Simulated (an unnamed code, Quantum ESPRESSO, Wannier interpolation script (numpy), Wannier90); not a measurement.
## free-standing triangular Ru monolayer, spacing 2.74 A: anisotropy of the anomalous Hall effect

Aim: see how the Hall vector of free-standing triangular Ru monolayer, spacing 2.74 A follows the direction of the moments.

Calculated with the unnamed code; PBE, plane waves, spinors with spin–orbit coupling; Wannier interpolation.

## 1. Starting point

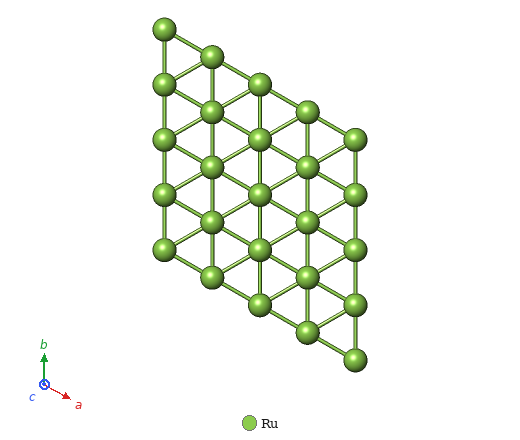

The cell as given, from above (ruthenium green). 4×4×1 cells are drawn. Some periodic images of atoms are drawn too.

The cell holds 1 atom: 1 Ru. Cell: a = 2.740 Å, b = 2.740 Å, c = 14.000 Å, α = 90.0°, β = 90.0°, γ = 120.0°. model lattice. Vacuum lies along c.

 

## 2. The state with spin–orbit coupling, the unnamed code

Without spin–orbit coupling the anomalous Hall conductivity of a collinear magnet vanishes, so the run uses two-component states. It also sets the energy scale for the windows of the Wannier step. With the coupling on, the direction of the moments lowers the symmetry and decides which components may be finite. A path through the zone is solved too, as a test for the model.

Starting order: parallel moments, majority spin along (0.00, 0.00, 1.00).

Contents of input.yaml:

```yaml
crystal:
  lattice:
    - [2.74, 0.0, 0.0]
    - [-1.37, 2.37291, 0.0]
    - [0.0, 0.0, 14.0]
  atoms:
    - { symbol: Ru, position: [0.0, 0.0, 0.5], spin: 1.5, spin_axis: [0.0, 0.0, 1.0] }
kpoints:
  mp_grid: { grid: [9, 9, 1] }
  band_path:
    path:
      - [0.0, 0.0, 0.0]
      - [0.4999999689, 4.15e-08, 0.0]
      - [0.3333333126, 0.3333333955, 0.0]
      - [0.0, 0.0, 0.0]
    npoints: 15
scf:
  occupations: { method: fermi_dirac, width: 0.05 }
  n_extra_bands: 12
  max_iter: 120
hamiltonian:
  xc: pbe
  pseudopotentials: { kind: nc_fr }
magnetization:
  noncollinear: true
  spin_orbit: true
basis:
  ecutwfc: 910.0
output:
  write_bands: true
  eigenvalues: true
checkpoint:
  write: ck
```

Run with:

```
$ dft run input.yaml --threads 2 --pin off --max-ram 6144MiB --backend cpu --events-out ev --progress --plain --runs-dir out
```

Numbers of over 12 decimals in the logs are rounded to 6 here.

The program printed:

```text
Warning: basis.ecutwfc = 910 eV is below the records' recommended 1142.878222 eV, and the density's cutoff is lower with it unless basis.ecutrho_ratio is high enough to keep the records' density cutoff: compare with a run at a higher cutoff
scf.n_extra_bands = 12 over 16 filled bands (N_el = 16.0): the run solves 28 bands
Engine: dft, aarch64-unknown-linux-gnu
Pseudopotentials: kind: nc_fr
[...]
k-point 0: bands = [... 12 lower, -2.6302, -1.9881, -1.7025, -1.6865, -0.8064, -0.6770, 0.1307, 0.6116, ... 8 higher]
  k-point 1: bands = [... 12 lower, -2.4092, -2.1276, -1.7515, -1.4838, -1.4051, -0.8088, -0.4983, 0.6130, ... 8 higher]
  k-point 2: bands = [... 12 lower, -2.5004, -2.1941, -1.6092, -1.5001, -1.1539, -0.8593, -0.5486, 0.4068, ... 8 higher]
  k-point 11: bands = [... 12 lower, -2.2192, -2.1336, -1.9576, -1.7746, -1.7564, 0.1401, 7.4254, 7.4403, ... 8 higher]
[key lines of the parts left out:]
SCF converged after 13 iterations
Magnetization: |M| = 1.9345 μB,  M = (-0.0000, -0.0000, +1.9345) μB
Free energy (F): -2747.925583 eV
Fermi energy:    -0.845653 eV
```

The job ended after 42 s (2 threads of Arm Neoverse V1, shared host; peak memory 0.65 GiB).

Read from the output:

```
Fermi energy  : -0.8457 eV
magnetization : 1.934 μB
```

The run ends ferromagnetic, in the typed pattern.

The cutoff lies under the one recommended for these potentials, to save time; total energies need not be converged at it.

## 3. The Wannier set

The dense sums are done on a tight-binding model made from this coarse mesh. The frozen window covers the Fermi energy, where the model has to be best; the outer window reaches high to give the trial orbitals states to project on.

Trial orbitals: Ru 5s, Ru 5p and Ru 4d (18 spinor functions). The windows are counted from the Fermi energy of the run before: outer to 38.0 eV above it, frozen to 3.0 eV.

input.yaml, the sections that differ from step 2:

```yaml
kpoints:
  mp_grid: { grid: [9, 9, 1] }
checkpoint:
  read: ck
  post_process_only: true
output:
  wannier:
    kmesh: [6, 6, 1]
    projections:
      - { species: Ru, l: s, shell: 5 }
      - { species: Ru, l: p, shell: 5 }
      - { species: Ru, l: d, shell: 4 }
    seedname: w
    disentanglement:
      window: [-6.23, 37.15]
      frozen_window: [-6.23, 2.15]
      conv_tol: 1.0e-07
      mix: 0.5
    minimise: true
    conv_tol: 1.0e-05
    max_iter: 1500
    write_tb: true
    ahc: { kmesh: [18, 18, 1], sigma_tolerance_s_per_cm: 25.0 }
# crystal, scf, hamiltonian, magnetization, basis: as in step 2
```

The program printed:

```text
[...]
Ru: the file doesn't list 5p, so it is added from the neutral free atom
[...]
Crystal: 1 atoms, lattice volume = 91.025 Å³
Basis set: ecut = 910 eV, 5685 PW (Γ)
Bands: 28, of which v1, the nominal top of the filled ones, is band 16 counted from 1 (15 counted from 0)
Symmetry: 12 space group operations + 12 with time reversal
[...]
k-points: 12 of 81 (time reversal used)
[...]
k-point 2: bands = [... 12 lower, -2.5004, -2.1941, -1.6092, -1.5001, -1.1539, -0.8593, -0.5486, 0.4068, ... 8 higher]
  k-point 11: bands = [... 12 lower, -2.2192, -2.1336, -1.9576, -1.7746, -1.7564, 0.1401, 7.4254, 7.4403, ... 8 higher]
Wannier search: line search 1 of at most 1500: gauge-dependent spread (as the search counts it) 10.7751910 Å², largest recent change 3.0e0 Å² and fall left 1.1e-1 Å² against conv_tol 1.0e-5 Å², 0 stops escaped
[key lines of the parts left out:]
Magnetization: |M| = 1.9345 μB,  M = (-0.0000, -0.0000, +1.9345) μB
Free energy (F): -2747.925583 eV
Fermi energy:    -0.845653 eV
```

The job ended after 6.7 min (2 threads; peak memory 1.9 GiB).

Read from the output:

* gauge-invariant spread: 16.64 Å²
* total spread: 21.01 Å²
* line searches of the spread: 64
* subspace iterations: 130
* mean miss of frozen states between mesh points: 0.01977 eV

## 4. Berry-phase sums

Now the model is summed over the zone. Several meshes show the convergence; the finer ones use the symmetry of the state to skip equivalent points.

A script picks the subspace from the projections, lowers the spread by a short descent, and takes spin and orbital operators from the orthonormalised projections. Pairs of states closer than 0.02 eV are damped in the spin and orbital sums (the key broadening serves the optics alone). Meshes are rounded to multiples of the Wannier mesh, and the results are averaged over the point group, which imposes its zeros and equalities. The tops of the windows are set anew from the energies on the Wannier mesh. The key l_leaves_out drops the listed p shells from the orbital operator. The cell holds 14.0 Å along the normal, vacuum included. Logs give S/cm of that cell; tables and results give the sheet's conductance, and components with a current or field along the normal have no meaning. The axis is that of the majority spin, which the programs print as a positive magnetization.

Contents of berry.in:

```
seed = w
model = projections
fermi_energy = -0.84565
temperature = 100
threads = 2
electrons = 8
moments = -0.000 -0.000 1.476
meshes = 66 66 1  150 150 1  222 222 1
reduce_mesh = true
outer_window = -6.23 36.67
frozen_window = -6.23 2.15
subspace_iterations = 15
spread_steps = 150
start = atomic
l_leaves_out = 2  # p shells of the metals
broadening = 0.2
plane = -0.5 -0.5 -0.0  1 0 0  0 1 0
plane_points = 61
node_window = 0.2
node_mesh = 14
tight_binding_limit = true
bands_file = bands.tsv
path = 0 0 0  0.49999997 4.15e-08 0  0.33333331 0.3333334 0  0 0 0
check_window = 1.5
```

Run with:

```
$ python berry.py berry.in
```

The program printed:

```text
Wannier interpolation of Berry-phase quantities

 bands 126, functions 18, k-points 36 (6 6 1), neighbours 8
 states in the outer window: 90 to 117; frozen: 10 to 14
 subspace: Omega_I = 16.4142 A^2 after 15 iterations; least singular value of the projections 4.85e-02; spread descent 150 steps; share on the trial orbitals 0.9372
 total spread 23.2943 A^2
   n      centre (A)                     spread (A^2)
   1    0.0236    0.0324    5.9745     1.4633
   2   -0.1087   -0.0288    5.9901     1.3070
   3    0.0217    0.0298    8.0255     1.4588
   4   -0.1013   -0.0269    8.0110     1.3049
   5   -0.0744    0.0012    6.9995     2.2382
   6    0.3591   -0.0032    6.9972     2.2018
[...]
sums are averaged over 24 operations of the point group (12 with time reversal)
 Fermi level of the model for 8 electrons at 100 K: -0.8658 eV (-20 meV from the typed one)

 bands on the path within 1.5 eV of the Fermi level: miss against the run's own, r.m.s. 23.3 meV, largest 203 meV (559 levels)
 model ready after 7 s

 anomalous Hall conductivity at the Fermi level (S/cm)
   mesh            T = 0: yz          zx          xy    |  T: yz          zx          xy       seconds   points summed
   66   66    1          0.0         0.0        -1.0  |         0.0         0.0        30.3       1.5      4356
  150  150    1          0.0         0.0        50.9  |         0.0         0.0         9.5       0.8      2340
  222  222    1          0.0         0.0        14.6  |         0.0         0.0        16.2       1.7      4788
 mesh 66 66 1: spin Hall z:xy x:yz y:zx     165.9     -10.1       0.9; orbital    1194.6    -329.3    -172.2; Nernst   0.000   0.000   1.897
 mesh 150 150 1: spin Hall z:xy x:yz y:zx     161.9     -10.3       0.7; orbital    1175.5    -329.2    -171.6; Nernst   0.000   0.000   1.620
 mesh 222 222 1: spin Hall z:xy x:yz y:zx     162.0     -10.3       0.7; orbital    1176.7    -329.2    -169.6; Nernst   0.000   0.000   1.501
 without the off-diagonal position elements, mesh 150 150 1, at T:         0.0         0.0        10.7
 largest part removed by the averaging on the shifted mesh 66 66 1 (noise of model and mesh): ahc 0, shc 18, ohc 11

 at the Fermi level, T = 100 K: states below 8.000, density of states 2.615 /eV a cell
 anomalous Nernst conductivity yz zx xy (A/(m K)):     0.000     0.000     1.501
 plasma energies xx yy zz (eV):    4.937    4.937    0.000
 spin moment of the model (muB):    0.000    0.000    1.867
 orbital moment about the atoms (muB):   0.0000   0.0000   0.0658
 spin Hall conductivity ((hbar/e) S/cm); rows current, columns field
   x         0.0        0.0        0.0
             0.0        0.0      -10.3
             0.0       -0.7        0.0
   y         0.0        0.0       10.3
             0.0        0.0        0.0
             0.7        0.0        0.0
   z         0.0      162.0        0.0
          -162.0        0.0        0.0
             0.0        0.0        0.0
 orbital (atom-centred) Hall conductivity ((hbar/e) S/cm); rows current, columns field
   x         0.0        0.0        0.0
             0.0        0.0     -329.2
             0.0      169.6        0.0
   y         0.0        0.0      329.2
             0.0        0.0        0.0
          -169.6        0.0        0.0
   z         0.0     1176.7        0.0
         -1176.7        0.0        0.0
             0.0        0.0        0.0
[...]
curvature map on 61 x 61 points: largest |Omega| x y z (A^2)        0.9        0.6       91.1

 touching points of neighbouring bands within 0.2 eV: 3 found (1 s; the search isn't exhaustive)
    k (fractional)              lower band  E-EF (eV)  Chern number
   0.3611   0.4672   0.0000        8       0.185 line or unresolved
  -0.4269  -0.2071   0.0000        8      -0.096 line or unresolved
   0.0028  -0.1424   0.0000       10       0.022 line or unresolved

 done after 13 s
```

The job ended after 14 s (2 threads; peak memory 0.38 GiB).

Counting electrons on the dense mesh moves the Fermi energy by -20 meV from the typed one; the mesh and smearing of the self-consistent run and the miss of the model all enter. All sums of the script use the moved value.

The model follows the run's bands within 1.5 eV of the Fermi energy to 23 meV r.m.s. and 203 meV at worst, inside the 50 and 400 meV that were set as limits.

On the meshes from coarse to fine the Hall conductance at 100 K reads 0.109, 0.034 and 0.059 e²/h. The value is small, and the last step changes it by about 0.02.

On the meshes from coarse to fine the spin Hall component z:xy at 100 K reads 0.600, 0.585 and 0.585 (hbar/e) e²/h. The last step changes it by under 1 %, so at the Fermi energy the sum has settled for this model.

T = 100 K, mesh [222, 222, 1]. Anomalous Hall conductivity, xy against shift of the Fermi energy, zero at the neutral filling:

| shift of the Fermi energy (eV) | anomalous Hall conductivity, xy (e²/h) |
| --- | --- |
| -1.4 | 0.269 |
| -1.2 | -0.480 |
| -1.0 | -1.56 |
| -0.8 | -1.68 |
| -0.6 | -2.52 |
| -0.4 | -1.81 |
| -0.2 | -1.31 |
| 0.0 | 0.0590 |
| 0.2 | -0.187 |
| 0.4 | -0.262 |
| 0.6 | -0.432 |
| 0.8 | -1.29 |
| 1.0 | -1.32 |
| 1.2 | -0.794 |
| 1.4 | 0.103 |

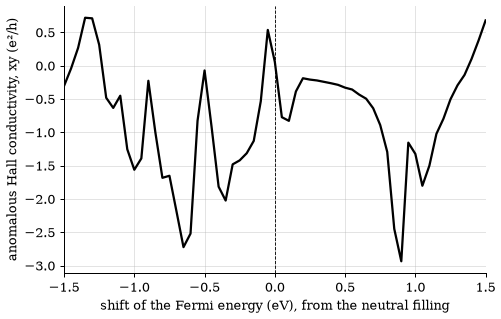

Anomalous Hall conductivity, xy against shift of the Fermi energy.

T = 100 K, mesh [222, 222, 1]. The spin Hall conductivity, z:xy by shift of the Fermi energy, zero at the neutral filling:

| shift of the Fermi energy (eV) | spin Hall conductivity, z:xy ((hbar/e) e²/h) |
| --- | --- |
| -1.4 | 0.424 |
| -1.2 | 0.0940 |
| -1.0 | -0.553 |
| -0.8 | -0.024 |
| -0.6 | 0.307 |
| -0.4 | -0.12 |
| -0.2 | 0.325 |
| 0.0 | 0.585 |
| 0.2 | 0.142 |
| 0.4 | 0.196 |
| 0.6 | 0.316 |
| 0.8 | 0.679 |
| 1.0 | 1.47 |
| 1.2 | 0.702 |
| 1.4 | 0.580 |

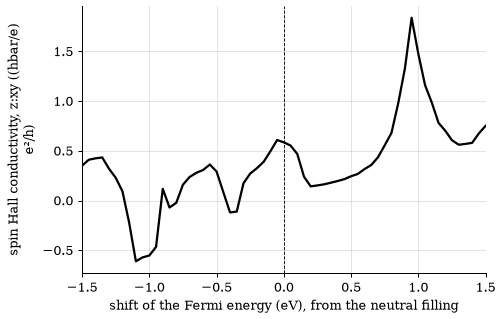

Spin Hall conductivity, z:xy, plotted against shift of the Fermi energy.

## 5. SCF on spinors, the unnamed code

The moments are set along another axis, and the chain is run anew.

Starting order: parallel moments, majority spin along (1.00, 0.00, 0.00).

input.yaml, the sections that differ from step 3:

```yaml
crystal:
  lattice:
    - [2.74, 0.0, 0.0]
    - [-1.37, 2.37291, 0.0]
    - [0.0, 0.0, 14.0]
  atoms:
    - { symbol: Ru, position: [0.0, 0.0, 0.5], spin: 1.5, spin_axis: [1.0, 0.0, 0.0] }
kpoints:
  mp_grid: { grid: [9, 9, 1] }
  band_path:
    path:
      - [0.0, 0.0, 0.0]
      - [0.4999999689, 4.15e-08, 0.0]
      - [0.3333333126, 0.3333333955, 0.0]
      - [0.0, 0.0, 0.0]
    npoints: 15
output:
  write_bands: true
  eigenvalues: true
checkpoint:
  write: ck
# scf, hamiltonian, magnetization, basis: as in step 3
```

Run with:

```
$ dft run input.yaml --threads 2 --pin off --max-ram 6144MiB --backend cpu --events-out ev --progress --plain --runs-dir out
```

The program printed:

```text
[...]
Crystal: 1 atoms, lattice volume = 91.025 Å³
Basis set: ecut = 910 eV, 5685 PW (Γ)
Bands: 28, of which v1, the nominal top of the filled ones, is band 16 counted from 1 (15 counted from 0)
Symmetry: 4 space group operations + 4 with time reversal
[...]
k-points: 25 of 81
Projection manifold: j_resolved (fully-relativistic pseudo-atomic orbitals)
[...]
k-point 0: bands = [... 12 lower, -2.7968, -1.8205, -1.8187, -1.6612, -0.7757, -0.7479, 0.1320, 0.7049, ... 8 higher]
  k-point 1: bands = [... 12 lower, -2.4977, -2.0371, -1.6906, -1.4963, -1.4746, -0.8203, -0.4636, 0.6151, ... 8 higher]
  k-point 2: bands = [... 12 lower, -2.4845, -2.2165, -1.5983, -1.5172, -1.1265, -0.8434, -0.5649, 0.4131, ... 8 higher]
  k-point 24: bands = [... 12 lower, -2.3653, -2.1769, -1.9010, -1.7527, -0.5119, -0.0618, 2.0603, 2.8823, ... 8 higher]
[key lines of the parts left out:]
SCF converged after 13 iterations
Magnetization: |M| = 1.9498 μB,  M = (+1.9498, +0.0000, -0.0000) μB
Free energy (F): -2747.919335 eV
Fermi energy:    -0.861115 eV
```

It took 61 s on 2 threads; peak memory 0.73 GiB; 2 min of CPU time.

Read from the output:

* Fermi energy: -0.8611 eV
* magnetization: 1.950 μB

The run ends ferromagnetic, in the typed pattern.

[end of part 1 of 2]

[Logs and program files are shortened in this print: banners, set-up blocks, solver, clock and traceback lines can be left out without a mark of their own.]

[Logs are printed without paths, hosts, clocks, repeated set-up lines and the standing remarks that a program may print on its own settings, such as how far it seeks lower states.]

[Hosts, paths, dates, database ids (printed as entryN), source tags and the programs' standing remarks are cut or masked in the printed files.]

[Where a cell is said to come from a database of computed structures, the database is the Materials Project.]

[Lattice constants of own cells that a recipe calls measured were typed without a cited source.]

[This study's Quantum ESPRESSO runs used version 7.5.]
